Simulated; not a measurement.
# Layer-resolved density of states of W(100)-(3x1)-O, bridge site

The density of states of W(100)-(3x1)-O, bridge site, projected onto the atoms of each layer (PBE, 8 × 20 k-points in the plane). Symbols along the top name the layers, the dashed line is the Fermi level. The brightest or darkest 1 % of values share one colour.

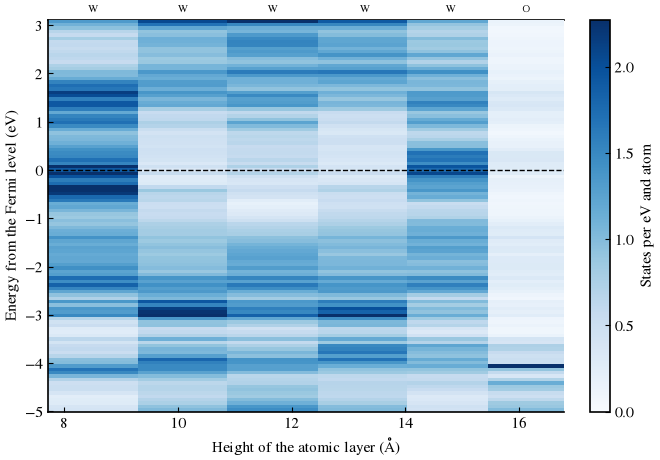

Within 1 eV of the Fermi level the W layer at 8.5 Å has the most states, 1.58 per eV and atom, and the O layer at 16.1 Å (one atom a cell, where full layers have three) the fewest, 0.18. Only some of the empty bands were computed, so the map stops below the last of them and may lack states near its top. Spin–orbit coupling is left out.

Cost of the run (SCF and DOS, PBE, W15O, 16 atoms, k-mesh 8×20×1, cutoff 420 eV): 5.8 min of wall time on 4 threads of Arm Neoverse V2, shared host.
